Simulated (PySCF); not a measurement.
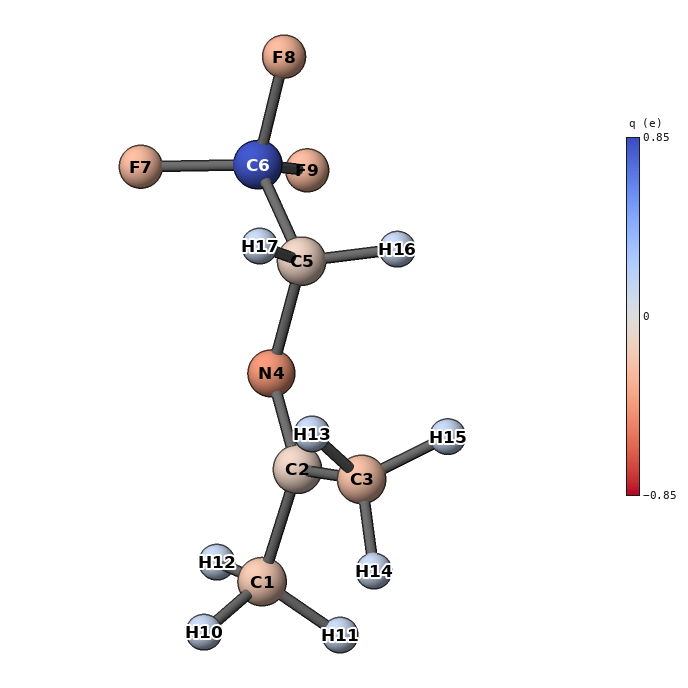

Atoms are coloured by their Mulliken charges. The geometry was computed by an optimisation with GFN2-xTB. No frequency run is at hand to confirm it as a minimum. Method: PBE0/pcSseg-1, gas phase (PySCF 2.14.0).

> Which atom carries the highest charge (most positive or least negative)?

C6 (0.81 e).

> And the lowest?

N4 (−0.43 e).

Give the Mulliken charges atom by atom.

| atom | value (e) |
| --- | --- |
| C1 | −0.19 |
| C2 | −0.11 |
| C3 | −0.24 |
| N4 | −0.43 |
| C5 | −0.11 |
| C6 | 0.81 |
| F7 | −0.27 |
| F8 | −0.29 |
| F9 | −0.27 |
| H10 | 0.13 |
| H11 | 0.13 |
| H12 | 0.14 |
| H13 | 0.14 |
| H14 | 0.13 |
| H15 | 0.14 |
| H16 | 0.14 |
| H17 | 0.14 |

Mulliken values depend strongly on the basis set and can even reverse the polarity of a bond.

Cost: the PBE0/pcSseg-1 NMR shielding run behind this (17 atoms in its input) took 26 s (wall time) on one thread of Arm Neoverse V2, with a peak memory of 0.84 GiB. The host was shared with other jobs, which can slow a run.
